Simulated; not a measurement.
Molecular dynamics, with input and output: SiNH$_{5}$O (part 1 of 5)

The run: molecular dynamics of SiNH$_{5}$O. Method and program: RKS PBE-D4/def2-SVP.

It belongs to a series of runs on one base structure; here: dynamics from the start.

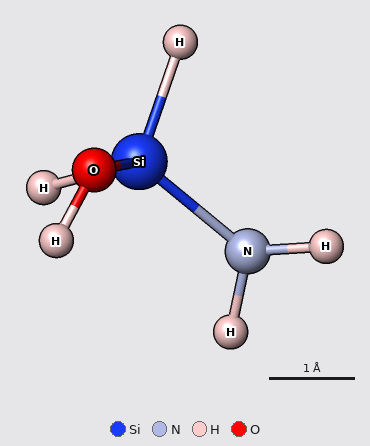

The input geometry (ball-and-stick view, seen at a tilt).

### Summary

- outcome: finished
- mean temperature over the second half: 906 K
- trajectory: 166 steps, 41.5 fs
- ensemble: nvt_langevin
- temperature in the input: 1500.0 K
- time step: 0.25 fs
- potential energy (last step): −11483.9055 eV
- mean-field energy (last step): −11483.7944 eV
- largest force (length of the vector) (last step): 3.327 eV/Å
- hardware: 1 thread of Intel Xeon @ 2.50GHz (Skylake/Cascade Lake), 32 GiB of memory available, shared host
- wall time: 4.4 min
- peak memory: 0.13 GiB

So short a trajectory is not equilibrated. The logged temperature at the start can lie below the typed one, since it is counted over all degrees of freedom. The temperature stays far from the 1500 K of the thermostat over the second half: the run isn't equilibrated.

### Input
```yaml
crystal:
  periodic: [false, false, false]
  atoms:
    - { symbol: Si, position_ang: [-0.00459, -0.054625, 0.018206] }
    - { symbol: "N", position_ang: [0.050799, -0.114075, 1.750907] }
    - { symbol: H, position_ang: [-0.747057, -0.462672, 2.285955] }
    - { symbol: H, position_ang: [0.575261, 0.579636, 2.288932] }
    - { symbol: H, position_ang: [1.397332, -0.001777, -0.499856] }
    - { symbol: O, position_ang: [-0.712186, 1.297804, -0.703317] }
    - { symbol: H, position_ang: [-1.670485, 1.384123, -0.557094] }
    - { symbol: H, position_ang: [-0.740374, -1.308815, -0.377334] }
basis:
  gaussian: { orbitals: def2-SVP }
hamiltonian:
  xc: pbe
  dispersion: d4
md:
  timestep: 0.25
  n_steps: 166
  ensemble: nvt_langevin
  temperature: 1500.0
  initial_velocities: maxwell_boltzmann
  seed: 741750
  friction: 0.01
```

Launched with:
```bash
dft run input.yaml --threads 1 --pin off --max-ram 2048MiB --backend cpu --events-out ev --progress --plain --runs-dir out
```

### Log
```
Engine: dft, x86_64-unknown-linux-gnu
Functional definition: PBE
  parameter kappa = 0.804
  parameter beta = 0.06672455060314922
  exchange = pbe_x(kappa = kappa, mu = beta*pi^2/3)
  correlation = pbe_c(beta = beta)
801 factors; their error is unknown
mean field evaluation 1: about -11473.2179 eV, gradient 7.7e1 eV
mean field evaluation 2: about -11437.6194 eV, gradient 1.4e2 eV
mean field evaluation 4: about -11484.1601 eV, gradient 6.7e0 eV
mean field evaluation 8: about -11484.2100 eV, gradient 1.7e-1 eV
mean field -11484.21003657 eV, -422.0369345668 hartree, gradient 6.4e-5 eV, S^2 0.000000; 0 other end points of the search recorded, 0 dependent functions left out
the calculation of the forces begins
reference -11484.21006889 eV, -422.0369357544 hartree; 17, 17 occupied and 54, 54 virtual orbitals, 801 factors
md step     0: t =     0.00 fs  T =  1312.5 K  F+E_penalty+E_count = -11484.32345341 eV  E_kin = 1.357230 eV  (24 SCF iters)
these checks for a lower state are left out or cut short: starts, cluster_reference, orbital_swaps, neighbouring_geometries, increment
801 factors; their error is unknown
mean field evaluation 16: about -11484.2325 eV, gradient 1.5e0 eV
mean field -11484.18987949 eV, -422.0361938079 hartree, gradient 1.9e-5 eV, S^2 0.000000; 0 other end points of the search recorded, 0 dependent functions left out
the calculation of the forces begins
reference -11484.18991188 eV, -422.0361949980 hartree; 17, 17 occupied and 54, 54 virtual orbitals, 801 factors
md step     1: t =     0.25 fs  T =  1215.2 K  F+E_penalty+E_count = -11484.30324628 eV  E_kin = 1.256606 eV  (27 SCF iters)
[... from here on the SCF iterations and repeated set-up lines of each step are left out, up to the last step ...]
md step     2: t =     0.50 fs  T =  1118.2 K  F+E_penalty+E_count = -11484.25008110 eV  E_kin = 1.156303 eV  (27 SCF iters)
md step     3: t =     0.75 fs  T =  1080.5 K  F+E_penalty+E_count = -11484.17323992 eV  E_kin = 1.117306 eV  (27 SCF iters)
md step     4: t =     1.00 fs  T =  1020.9 K  F+E_penalty+E_count = -11484.07967109 eV  E_kin = 1.055728 eV  (28 SCF iters)
md step     5: t =     1.25 fs  T =   903.3 K  F+E_penalty+E_count = -11483.97710383 eV  E_kin = 0.934088 eV  (28 SCF iters)
md step     6: t =     1.50 fs  T =   801.7 K  F+E_penalty+E_count = -11483.87574080 eV  E_kin = 0.829015 eV  (28 SCF iters)
md step     7: t =     1.75 fs  T =   685.2 K  F+E_penalty+E_count = -11483.78204974 eV  E_kin = 0.708594 eV  (28 SCF iters)
md step     8: t =     2.00 fs  T =   652.1 K  F+E_penalty+E_count = -11483.69638004 eV  E_kin = 0.674321 eV  (28 SCF iters)
md step     9: t =     2.25 fs  T =   573.1 K  F+E_penalty+E_count = -11483.62224320 eV  E_kin = 0.592645 eV  (28 SCF iters)
md step    10: t =     2.50 fs  T =   515.5 K  F+E_penalty+E_count = -11483.56605668 eV  E_kin = 0.533034 eV  (28 SCF iters)
md step    11: t =     2.75 fs  T =   473.3 K  F+E_penalty+E_count = -11483.52749703 eV  E_kin = 0.489448 eV  (28 SCF iters)
md step    12: t =     3.00 fs  T =   459.2 K  F+E_penalty+E_count = -11483.50481864 eV  E_kin = 0.474876 eV  (28 SCF iters)
md step    13: t =     3.25 fs  T =   440.4 K  F+E_penalty+E_count = -11483.49431365 eV  E_kin = 0.455379 eV  (28 SCF iters)
md step    14: t =     3.50 fs  T =   420.8 K  F+E_penalty+E_count = -11483.49614383 eV  E_kin = 0.435098 eV  (28 SCF iters)
md step    15: t =     3.75 fs  T =   495.8 K  F+E_penalty+E_count = -11483.51479015 eV  E_kin = 0.512748 eV  (28 SCF iters)
md step    16: t =     4.00 fs  T =   569.0 K  F+E_penalty+E_count = -11483.55129111 eV  E_kin = 0.588425 eV  (28 SCF iters)
md step    17: t =     4.25 fs  T =   656.6 K  F+E_penalty+E_count = -11483.60411825 eV  E_kin = 0.678992 eV  (26 SCF iters)
md step    18: t =     4.50 fs  T =   733.4 K  F+E_penalty+E_count = -11483.66985595 eV  E_kin = 0.758441 eV  (28 SCF iters)
md step    19: t =     4.75 fs  T =   798.2 K  F+E_penalty+E_count = -11483.74303886 eV  E_kin = 0.825405 eV  (27 SCF iters)
md step    20: t =     5.00 fs  T =   883.6 K  F+E_penalty+E_count = -11483.82031375 eV  E_kin = 0.913715 eV  (28 SCF iters)
md step    21: t =     5.25 fs  T =   912.2 K  F+E_penalty+E_count = -11483.89703249 eV  E_kin = 0.943281 eV  (28 SCF iters)
md step    22: t =     5.50 fs  T =   976.1 K  F+E_penalty+E_count = -11483.97136659 eV  E_kin = 1.009361 eV  (27 SCF iters)
md step    23: t =     5.75 fs  T =  1045.9 K  F+E_penalty+E_count = -11484.03952846 eV  E_kin = 1.081520 eV  (27 SCF iters)
md step    24: t =     6.00 fs  T =  1103.2 K  F+E_penalty+E_count = -11484.09313763 eV  E_kin = 1.140823 eV  (27 SCF iters)
md step    25: t =     6.25 fs  T =  1136.6 K  F+E_penalty+E_count = -11484.12303531 eV  E_kin = 1.175289 eV  (27 SCF iters)
md step    26: t =     6.50 fs  T =  1128.9 K  F+E_penalty+E_count = -11484.12061742 eV  E_kin = 1.167322 eV  (27 SCF iters)
md step    27: t =     6.75 fs  T =  1097.5 K  F+E_penalty+E_count = -11484.08067624 eV  E_kin = 1.134935 eV  (27 SCF iters)
md step    28: t =     7.00 fs  T =   994.4 K  F+E_penalty+E_count = -11484.00312979 eV  E_kin = 1.028301 eV  (27 SCF iters)
md step    29: t =     7.25 fs  T =   924.4 K  F+E_penalty+E_count = -11483.89201939 eV  E_kin = 0.955918 eV  (27 SCF iters)
md step    30: t =     7.50 fs  T =   760.1 K  F+E_penalty+E_count = -11483.75700145 eV  E_kin = 0.785967 eV  (27 SCF iters)
md step    31: t =     7.75 fs  T =   620.4 K  F+E_penalty+E_count = -11483.61778929 eV  E_kin = 0.641542 eV  (27 SCF iters)
md step    32: t =     8.00 fs  T =   491.5 K  F+E_penalty+E_count = -11483.50421812 eV  E_kin = 0.508258 eV  (27 SCF iters)
md step    33: t =     8.25 fs  T =   412.6 K  F+E_penalty+E_count = -11483.44610020 eV  E_kin = 0.426649 eV  (28 SCF iters)
md step    34: t =     8.50 fs  T =   410.5 K  F+E_penalty+E_count = -11483.45106485 eV  E_kin = 0.424507 eV  (28 SCF iters)
md step    35: t =     8.75 fs  T =   508.2 K  F+E_penalty+E_count = -11483.51772919 eV  E_kin = 0.525533 eV  (28 SCF iters)
md step    36: t =     9.00 fs  T =   689.5 K  F+E_penalty+E_count = -11483.63442752 eV  E_kin = 0.712982 eV  (25 SCF iters)
md step    37: t =     9.25 fs  T =   778.7 K  F+E_penalty+E_count = -11483.76818293 eV  E_kin = 0.805288 eV  (28 SCF iters)
md step    38: t =     9.50 fs  T =   893.5 K  F+E_penalty+E_count = -11483.88924979 eV  E_kin = 0.923997 eV  (28 SCF iters)
md step    39: t =     9.75 fs  T =   938.3 K  F+E_penalty+E_count = -11483.98151021 eV  E_kin = 0.970329 eV  (27 SCF iters)
md step    40: t =    10.00 fs  T =  1021.5 K  F+E_penalty+E_count = -11484.03879318 eV  E_kin = 1.056310 eV  (27 SCF iters)
md step    41: t =    10.25 fs  T =  1067.2 K  F+E_penalty+E_count = -11484.06009636 eV  E_kin = 1.103592 eV  (27 SCF iters)
md step    42: t =    10.50 fs  T =  1015.8 K  F+E_penalty+E_count = -11484.04782248 eV  E_kin = 1.050457 eV  (27 SCF iters)
md step    43: t =    10.75 fs  T =  1037.3 K  F+E_penalty+E_count = -11484.01034438 eV  E_kin = 1.072605 eV  (27 SCF iters)
md step    44: t =    11.00 fs  T =  1025.5 K  F+E_penalty+E_count = -11483.95288320 eV  E_kin = 1.060479 eV  (28 SCF iters)
md step    45: t =    11.25 fs  T =   948.9 K  F+E_penalty+E_count = -11483.88562366 eV  E_kin = 0.981247 eV  (28 SCF iters)
md step    46: t =    11.50 fs  T =   926.3 K  F+E_penalty+E_count = -11483.81604563 eV  E_kin = 0.957845 eV  (28 SCF iters)
md step    47: t =    11.75 fs  T =   871.8 K  F+E_penalty+E_count = -11483.74420369 eV  E_kin = 0.901508 eV  (28 SCF iters)
md step    48: t =    12.00 fs  T =   777.6 K  F+E_penalty+E_count = -11483.67589999 eV  E_kin = 0.804104 eV  (29 SCF iters)
md step    49: t =    12.25 fs  T =   716.7 K  F+E_penalty+E_count = -11483.61406918 eV  E_kin = 0.741116 eV  (29 SCF iters)
md step    50: t =    12.50 fs  T =   604.0 K  F+E_penalty+E_count = -11483.55902440 eV  E_kin = 0.624553 eV  (29 SCF iters)
md step    51: t =    12.75 fs  T =   554.6 K  F+E_penalty+E_count = -11483.51373808 eV  E_kin = 0.573550 eV  (29 SCF iters)
md step    52: t =    13.00 fs  T =   535.4 K  F+E_penalty+E_count = -11483.47727981 eV  E_kin = 0.553681 eV  (29 SCF iters)
md step    53: t =    13.25 fs  T =   532.0 K  F+E_penalty+E_count = -11483.45080865 eV  E_kin = 0.550169 eV  (29 SCF iters)
md step    54: t =    13.50 fs  T =   515.2 K  F+E_penalty+E_count = -11483.43812411 eV  E_kin = 0.532778 eV  (26 SCF iters)
md step    55: t =    13.75 fs  T =   539.4 K  F+E_penalty+E_count = -11483.43995270 eV  E_kin = 0.557830 eV  (29 SCF iters)
md step    56: t =    14.00 fs  T =   499.4 K  F+E_penalty+E_count = -11483.45377830 eV  E_kin = 0.516456 eV  (29 SCF iters)
md step    57: t =    14.25 fs  T =   525.9 K  F+E_penalty+E_count = -11483.47971895 eV  E_kin = 0.543828 eV  (29 SCF iters)
md step    58: t =    14.50 fs  T =   606.3 K  F+E_penalty+E_count = -11483.51884978 eV  E_kin = 0.627005 eV  (28 SCF iters)
md step    59: t =    14.75 fs  T =   626.3 K  F+E_penalty+E_count = -11483.57013168 eV  E_kin = 0.647602 eV  (29 SCF iters)
md step    60: t =    15.00 fs  T =   678.9 K  F+E_penalty+E_count = -11483.63102983 eV  E_kin = 0.702003 eV  (28 SCF iters)
md step    61: t =    15.25 fs  T =   690.7 K  F+E_penalty+E_count = -11483.69796601 eV  E_kin = 0.714261 eV  (28 SCF iters)
md step    62: t =    15.50 fs  T =   754.4 K  F+E_penalty+E_count = -11483.77117572 eV  E_kin = 0.780086 eV  (29 SCF iters)
md step    63: t =    15.75 fs  T =   880.7 K  F+E_penalty+E_count = -11483.85063421 eV  E_kin = 0.910712 eV  (29 SCF iters)
md step    64: t =    16.00 fs  T =   919.8 K  F+E_penalty+E_count = -11483.92921026 eV  E_kin = 0.951166 eV  (28 SCF iters)
md step    65: t =    16.25 fs  T =   976.1 K  F+E_penalty+E_count = -11483.99798875 eV  E_kin = 1.009383 eV  (28 SCF iters)
md step    66: t =    16.50 fs  T =  1101.2 K  F+E_penalty+E_count = -11484.05126891 eV  E_kin = 1.138723 eV  (28 SCF iters)
md step    67: t =    16.75 fs  T =  1125.9 K  F+E_penalty+E_count = -11484.08132314 eV  E_kin = 1.164258 eV  (28 SCF iters)
md step    68: t =    17.00 fs  T =  1117.5 K  F+E_penalty+E_count = -11484.08057064 eV  E_kin = 1.155631 eV  (28 SCF iters)
md step    69: t =    17.25 fs  T =  1051.7 K  F+E_penalty+E_count = -11484.04365525 eV  E_kin = 1.087523 eV  (28 SCF iters)
md step    70: t =    17.50 fs  T =   967.4 K  F+E_penalty+E_count = -11483.97107407 eV  E_kin = 1.000363 eV  (28 SCF iters)
md step    71: t =    17.75 fs  T =   851.8 K  F+E_penalty+E_count = -11483.86842077 eV  E_kin = 0.880869 eV  (28 SCF iters)
md step    72: t =    18.00 fs  T =   728.3 K  F+E_penalty+E_count = -11483.74526188 eV  E_kin = 0.753074 eV  (28 SCF iters)
md step    73: t =    18.25 fs  T =   592.4 K  F+E_penalty+E_count = -11483.62055845 eV  E_kin = 0.612598 eV  (25 SCF iters)
md step    74: t =    18.50 fs  T =   476.0 K  F+E_penalty+E_count = -11483.51876328 eV  E_kin = 0.492265 eV  (28 SCF iters)
md step    75: t =    18.75 fs  T =   442.6 K  F+E_penalty+E_count = -11483.46005924 eV  E_kin = 0.457649 eV  (28 SCF iters)
md step    76: t =    19.00 fs  T =   431.5 K  F+E_penalty+E_count = -11483.45832013 eV  E_kin = 0.446186 eV  (28 SCF iters)
md step    77: t =    19.25 fs  T =   500.2 K  F+E_penalty+E_count = -11483.51342501 eV  E_kin = 0.517204 eV  (28 SCF iters)
md step    78: t =    19.50 fs  T =   599.0 K  F+E_penalty+E_count = -11483.61370435 eV  E_kin = 0.619458 eV  (28 SCF iters)
md step    79: t =    19.75 fs  T =   704.0 K  F+E_penalty+E_count = -11483.73414466 eV  E_kin = 0.728025 eV  (28 SCF iters)
md step    80: t =    20.00 fs  T =   833.4 K  F+E_penalty+E_count = -11483.85158188 eV  E_kin = 0.861755 eV  (28 SCF iters)
md step    81: t =    20.25 fs  T =   971.6 K  F+E_penalty+E_count = -11483.94928615 eV  E_kin = 1.004720 eV  (28 SCF iters)
md step    82: t =    20.50 fs  T =  1061.8 K  F+E_penalty+E_count = -11484.01711063 eV  E_kin = 1.097980 eV  (28 SCF iters)
md step    83: t =    20.75 fs  T =  1102.8 K  F+E_penalty+E_count = -11484.05237635 eV  E_kin = 1.140407 eV  (28 SCF iters)
md step    84: t =    21.00 fs  T =  1099.3 K  F+E_penalty+E_count = -11484.05553182 eV  E_kin = 1.136802 eV  (28 SCF iters)
md step    85: t =    21.25 fs  T =  1041.5 K  F+E_penalty+E_count = -11484.03104884 eV  E_kin = 1.077035 eV  (28 SCF iters)
md step    86: t =    21.50 fs  T =  1022.6 K  F+E_penalty+E_count = -11483.98618809 eV  E_kin = 1.057472 eV  (28 SCF iters)
md step    87: t =    21.75 fs  T =  1005.6 K  F+E_penalty+E_count = -11483.92720803 eV  E_kin = 1.039906 eV  (29 SCF iters)
md step    88: t =    22.00 fs  T =   933.0 K  F+E_penalty+E_count = -11483.86110238 eV  E_kin = 0.964800 eV  (29 SCF iters)
md step    89: t =    22.25 fs  T =   871.0 K  F+E_penalty+E_count = -11483.79240385 eV  E_kin = 0.900676 eV  (29 SCF iters)
md step    90: t =    22.50 fs  T =   777.2 K  F+E_penalty+E_count = -11483.72570792 eV  E_kin = 0.803736 eV  (29 SCF iters)
md step    91: t =    22.75 fs  T =   707.4 K  F+E_penalty+E_count = -11483.66572442 eV  E_kin = 0.731541 eV  (26 SCF iters)
md step    92: t =    23.00 fs  T =   624.9 K  F+E_penalty+E_count = -11483.61365453 eV  E_kin = 0.646183 eV  (29 SCF iters)
md step    93: t =    23.25 fs  T =   581.0 K  F+E_penalty+E_count = -11483.57103319 eV  E_kin = 0.600821 eV  (29 SCF iters)
md step    94: t =    23.50 fs  T =   537.2 K  F+E_penalty+E_count = -11483.54024971 eV  E_kin = 0.555464 eV  (30 SCF iters)
md step    95: t =    23.75 fs  T =   488.9 K  F+E_penalty+E_count = -11483.52466849 eV  E_kin = 0.505537 eV  (30 SCF iters)
md step    96: t =    24.00 fs  T =   499.9 K  F+E_penalty+E_count = -11483.52185275 eV  E_kin = 0.516945 eV  (29 SCF iters)
md step    97: t =    24.25 fs  T =   502.9 K  F+E_penalty+E_count = -11483.52880568 eV  E_kin = 0.520040 eV  (29 SCF iters)
md step    98: t =    24.50 fs  T =   534.2 K  F+E_penalty+E_count = -11483.54977706 eV  E_kin = 0.552452 eV  (29 SCF iters)
md step    99: t =    24.75 fs  T =   530.6 K  F+E_penalty+E_count = -11483.58731455 eV  E_kin = 0.548683 eV  (29 SCF iters)
md step   100: t =    25.00 fs  T =   560.3 K  F+E_penalty+E_count = -11483.63879832 eV  E_kin = 0.579344 eV  (29 SCF iters)
md step   101: t =    25.25 fs  T =   674.4 K  F+E_penalty+E_count = -11483.70355227 eV  E_kin = 0.697336 eV  (29 SCF iters)
md step   102: t =    25.50 fs  T =   729.6 K  F+E_penalty+E_count = -11483.77758613 eV  E_kin = 0.754421 eV  (28 SCF iters)
md step   103: t =    25.75 fs  T =   834.9 K  F+E_penalty+E_count = -11483.85503528 eV  E_kin = 0.863388 eV  (28 SCF iters)
md step   104: t =    26.00 fs  T =   963.0 K  F+E_penalty+E_count = -11483.93078210 eV  E_kin = 0.995814 eV  (28 SCF iters)
md step   105: t =    26.25 fs  T =   970.3 K  F+E_penalty+E_count = -11483.99476742 eV  E_kin = 1.003371 eV  (28 SCF iters)
md step   106: t =    26.50 fs  T =  1013.4 K  F+E_penalty+E_count = -11484.03948969 eV  E_kin = 1.047985 eV  (28 SCF iters)
md step   107: t =    26.75 fs  T =  1008.0 K  F+E_penalty+E_count = -11484.05853935 eV  E_kin = 1.042389 eV  (28 SCF iters)
md step   108: t =    27.00 fs  T =   972.0 K  F+E_penalty+E_count = -11484.04686101 eV  E_kin = 1.005120 eV  (28 SCF iters)
md step   109: t =    27.25 fs  T =   923.2 K  F+E_penalty+E_count = -11484.00167896 eV  E_kin = 0.954689 eV  (27 SCF iters)
md step   110: t =    27.50 fs  T =   878.4 K  F+E_penalty+E_count = -11483.92254603 eV  E_kin = 0.908318 eV  (25 SCF iters)
md step   111: t =    27.75 fs  T =   766.0 K  F+E_penalty+E_count = -11483.81670323 eV  E_kin = 0.792140 eV  (28 SCF iters)
md step   112: t =    28.00 fs  T =   632.7 K  F+E_penalty+E_count = -11483.70405924 eV  E_kin = 0.654254 eV  (28 SCF iters)
md step   113: t =    28.25 fs  T =   574.0 K  F+E_penalty+E_count = -11483.60697596 eV  E_kin = 0.593545 eV  (28 SCF iters)
md step   114: t =    28.50 fs  T =   504.1 K  F+E_penalty+E_count = -11483.54314199 eV  E_kin = 0.521310 eV  (28 SCF iters)
md step   115: t =    28.75 fs  T =   500.2 K  F+E_penalty+E_count = -11483.52803814 eV  E_kin = 0.517212 eV  (28 SCF iters)
md step   116: t =    29.00 fs  T =   568.7 K  F+E_penalty+E_count = -11483.57017174 eV  E_kin = 0.588050 eV  (28 SCF iters)
md step   117: t =    29.25 fs  T =   664.9 K  F+E_penalty+E_count = -11483.66129322 eV  E_kin = 0.687585 eV  (28 SCF iters)
md step   118: t =    29.50 fs  T =   815.0 K  F+E_penalty+E_count = -11483.77773775 eV  E_kin = 0.842778 eV  (28 SCF iters)
md step   119: t =    29.75 fs  T =   972.0 K  F+E_penalty+E_count = -11483.89157501 eV  E_kin = 1.005154 eV  (28 SCF iters)
md step   120: t =    30.00 fs  T =   999.0 K  F+E_penalty+E_count = -11483.98182107 eV  E_kin = 1.033072 eV  (28 SCF iters)
md step   121: t =    30.25 fs  T =  1014.5 K  F+E_penalty+E_count = -11484.03969399 eV  E_kin = 1.049094 eV  (28 SCF iters)
md step   122: t =    30.50 fs  T =  1045.9 K  F+E_penalty+E_count = -11484.06547122 eV  E_kin = 1.081540 eV  (28 SCF iters)
md step   123: t =    30.75 fs  T =  1070.6 K  F+E_penalty+E_count = -11484.06274723 eV  E_kin = 1.107087 eV  (28 SCF iters)
md step   124: t =    31.00 fs  T =  1022.9 K  F+E_penalty+E_count = -11484.03591258 eV  E_kin = 1.057751 eV  (28 SCF iters)
md step   125: t =    31.25 fs  T =   984.4 K  F+E_penalty+E_count = -11483.99073771 eV  E_kin = 1.017993 eV  (28 SCF iters)
md step   126: t =    31.50 fs  T =   927.0 K  F+E_penalty+E_count = -11483.93449724 eV  E_kin = 0.958635 eV  (28 SCF iters)
md step   127: t =    31.75 fs  T =   883.1 K  F+E_penalty+E_count = -11483.87378440 eV  E_kin = 0.913229 eV  (28 SCF iters)
md step   128: t =    32.00 fs  T =   826.6 K  F+E_penalty+E_count = -11483.81276744 eV  E_kin = 0.854739 eV  (26 SCF iters)
md step   129: t =    32.25 fs  T =   820.0 K  F+E_penalty+E_count = -11483.75298546 eV  E_kin = 0.847990 eV  (29 SCF iters)
md step   130: t =    32.50 fs  T =   789.7 K  F+E_penalty+E_count = -11483.69523915 eV  E_kin = 0.816598 eV  (29 SCF iters)
md step   131: t =    32.75 fs  T =   785.0 K  F+E_penalty+E_count = -11483.64335604 eV  E_kin = 0.811704 eV  (29 SCF iters)
md step   132: t =    33.00 fs  T =   740.4 K  F+E_penalty+E_count = -11483.60030562 eV  E_kin = 0.765619 eV  (29 SCF iters)
md step   133: t =    33.25 fs  T =   734.3 K  F+E_penalty+E_count = -11483.57052924 eV  E_kin = 0.759316 eV  (29 SCF iters)
md step   134: t =    33.50 fs  T =   716.7 K  F+E_penalty+E_count = -11483.55624232 eV  E_kin = 0.741090 eV  (29 SCF iters)
md step   135: t =    33.75 fs  T =   716.2 K  F+E_penalty+E_count = -11483.55646903 eV  E_kin = 0.740648 eV  (29 SCF iters)
md step   136: t =    34.00 fs  T =   762.3 K  F+E_penalty+E_count = -11483.57172817 eV  E_kin = 0.788251 eV  (29 SCF iters)
md step   137: t =    34.25 fs  T =   776.0 K  F+E_penalty+E_count = -11483.59944552 eV  E_kin = 0.802419 eV  (29 SCF iters)
md step   138: t =    34.50 fs  T =   867.9 K  F+E_penalty+E_count = -11483.63814043 eV  E_kin = 0.897512 eV  (29 SCF iters)
md step   139: t =    34.75 fs  T =   873.7 K  F+E_penalty+E_count = -11483.68331482 eV  E_kin = 0.903448 eV  (29 SCF iters)
md step   140: t =    35.00 fs  T =  1015.9 K  F+E_penalty+E_count = -11483.73378054 eV  E_kin = 1.050505 eV  (29 SCF iters)
md step   141: t =    35.25 fs  T =  1071.2 K  F+E_penalty+E_count = -11483.78812404 eV  E_kin = 1.107751 eV  (29 SCF iters)
md step   142: t =    35.50 fs  T =  1134.5 K  F+E_penalty+E_count = -11483.84168147 eV  E_kin = 1.173169 eV  (29 SCF iters)
md step   143: t =    35.75 fs  T =  1132.1 K  F+E_penalty+E_count = -11483.89094077 eV  E_kin = 1.170710 eV  (29 SCF iters)
md step   144: t =    36.00 fs  T =  1162.0 K  F+E_penalty+E_count = -11483.93347010 eV  E_kin = 1.201604 eV  (28 SCF iters)
md step   145: t =    36.25 fs  T =  1228.7 K  F+E_penalty+E_count = -11483.96710388 eV  E_kin = 1.270577 eV  (28 SCF iters)
md step   146: t =    36.50 fs  T =  1238.0 K  F+E_penalty+E_count = -11483.98689174 eV  E_kin = 1.280146 eV  (28 SCF iters)
md step   147: t =    36.75 fs  T =  1193.5 K  F+E_penalty+E_count = -11483.98985462 eV  E_kin = 1.234143 eV  (26 SCF iters)
```
